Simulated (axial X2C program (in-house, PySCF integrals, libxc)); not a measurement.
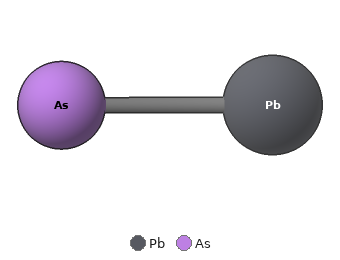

Fig. 1: The molecule at the reference distance of 2.533 Å.

## Relativistic diatomic calculation, with input and output: PbAs

PbAs, single determinant with Ω = 3/2. Computed at this level: PBE0, two-component X2C with atomic mean-field Coulomb and Gaunt terms, Pb dyall-cv3z, As dyall-cv3z (cores contracted) (axial X2C program (in-house, PySCF integrals, libxc)).

**Results in brief**

- outcome: converged
- bond length rₑ: 2.524 Å
- ωₑ: 221.6 cm⁻¹
- energy at the minimum: −23151.90063 hartree
- depth below the fragments: 1.66 eV
- hardware: 1 thread of Arm Neoverse V1, 24 GiB of memory available, shared host
- wall time: 18 s
- peak memory: 0.73 GiB

**Notes**

To bear in mind: 5 of the 10 points asked for were kept.

**Input file**
```
{"zs": [82, 33], "q": 0, "bas": ["dyall-cv3z", "dyall-cv3z"], "levels": ["PBE0", "HF", "r2SCAN0"], "cc": true, "r0": 2.65, "thr": -1.0, "nmax": 90, "npts": 10, "nst": 2, "ntry": 6}
```

The line is the task of a batch: nuclear charges, charge, bases, the levels to run, a first guess of the distance and further settings. This report covers PBE0 with spin-orbit coupling. The log is that of the reference distance 2.533 Å, started from orbitals converged before.

Launched within a batch (the task file carries these settings):
```bash
python <driver script> task.json out
```

**Log**
```
two-component X2C + atomic mean field  PBE0
basis functions 265  fitting functions 1448  grid points 5799
iter        total energy     max residual
   1     -23151.900622436     1.07e-05
   2     -23151.900622436     2.00e-06
converged
one-electron -32831.68482666  Coulomb 9614.56446708  exact exchange -117.91016179  xc functional -361.19095273  nuclear repulsion 565.31919966  atomic mean-field constant -20.99834801
```

**The points of the curve**

| R (Å) | E (hartree) | dipole (D; origin at the first atom, positive when the second is positive) | highest filled (eV) | lowest empty (eV) |
| --- | --- | --- | --- | --- |
| 2.381 | −23151.895860 | −1.87 | −5.90 | −3.84 |
| 2.457 | −23151.899701 | −2.05 | −5.79 | −3.72 |
| 2.533 | −23151.900622 | −2.19 | −5.68 | −3.61 |
| 2.622 | −23151.899149 | −2.31 | −5.57 | −3.49 |
| 2.710 | −23151.895972 | −2.37 | −5.49 | −3.38 |

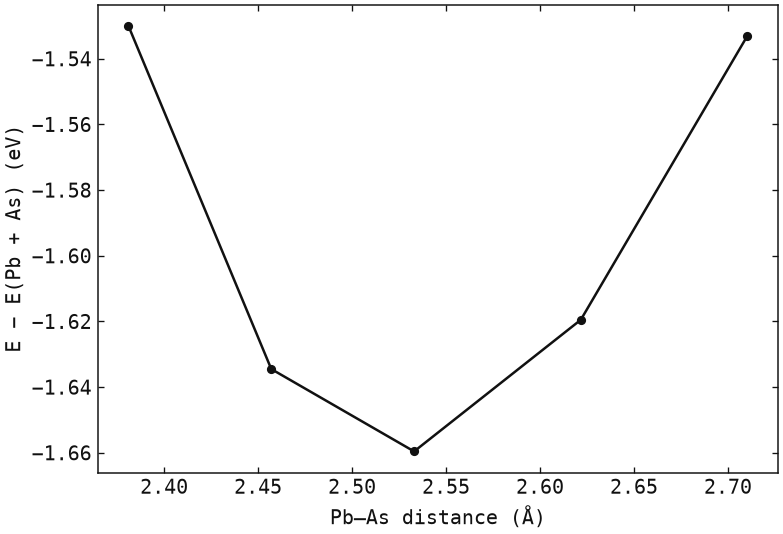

Fig. 2: Energy at 5 bond lengths, for one set of occupations held fixed; the line joins the points. A polynomial of degree 3 through 5 points gives rₑ = 2.524 Å, ωₑ = 221.6 cm⁻¹ and Bₑ = 0.04803 cm⁻¹. The minimum lies 1.66 eV below Pb + As, each computed as one determinant at the same level.

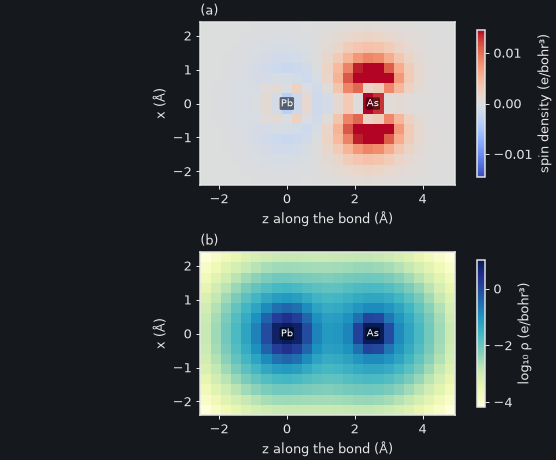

Fig. 3: (a) spin density; (b) electron density on a logarithmic scale, in a plane that holds the axis, at 2.53 Å, on points 0.3 Å apart (one half computed, the other mirrored); the structure near the nuclei is finer than these points.

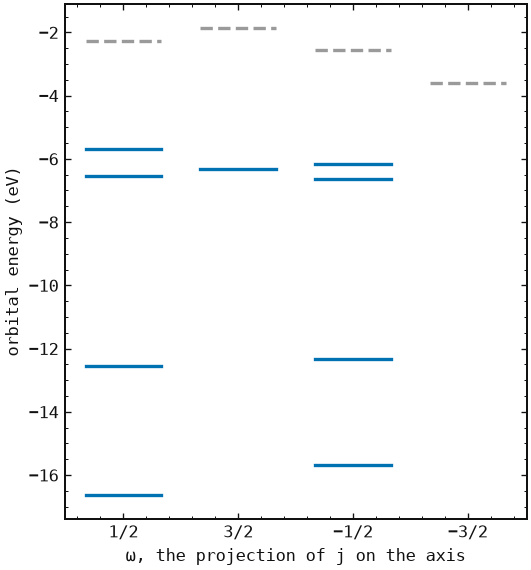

Fig. 4: Orbital energies near the frontier at 2.53 Å, filled (solid) and empty (dashed). The highest filled spinor (1/2; 51 % As p, 44 % Pb p) lies at −5.68 eV, the lowest empty one (−3/2; 55 % As p, 42 % Pb p) at −3.61 eV.
